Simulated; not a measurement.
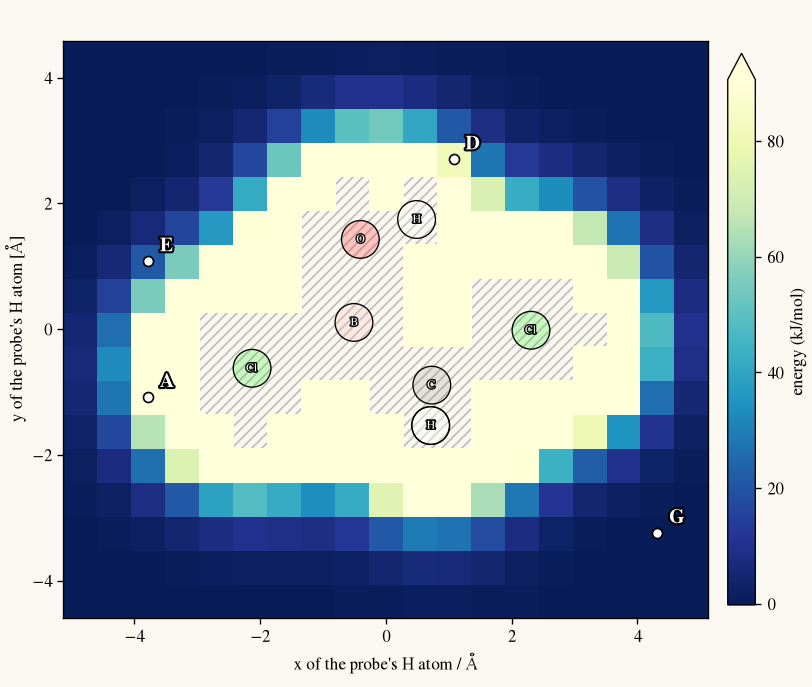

CH₃BCl₂O (SMILES OB(Cl)CCl) with the probe H. The probe is moved over the molecule's main plane. The first coordinate is: x of the probe's H atom; the second: y of the probe's H atom. Nothing is relaxed (molecule and probe rigid). Grid: 19 × 17 points. At 45 points there is no value (left out of the scan, as a rule where atoms come close). Points are written as (first, second). Energies are in kJ/mol, from molecule and probe far apart, each relaxed in its own basis (no counterpoise correction). Energies and slopes of some neighbouring points disagree (a jump in structure or state, or too coarse a mesh). Theory: UHF/def2-SVP.

In the figure: one coloured cell a grid point, labelled circles for the molecule's atoms, projected on the plane, one colour for all values above the top of the scale, hatched blanks where no value was computed, lettered points.

Question: Is D the lowest point of the computed grid?

Answer: No. D lies 82 kJ/mol above the lowest grid point, which is at (4.32 Å, −3.24 Å) [nearest 1 Cl at 3.80 Å].

Question: Rank the lettered points by energy, lowest first.

Answer: G (−0.20 kJ/mol), E (21 kJ/mol), D (82 kJ/mol), A (113 kJ/mol).

The run behind this (9 atoms in its input) took 14 min on one thread of Arm Neoverse V2. The command was `dft run input.yaml --threads 1 --pin off --max-ram 2560MiB --backend cpu --events-out ev --progress --plain --runs-dir out`. The host was shared with other jobs. The program was a development build.
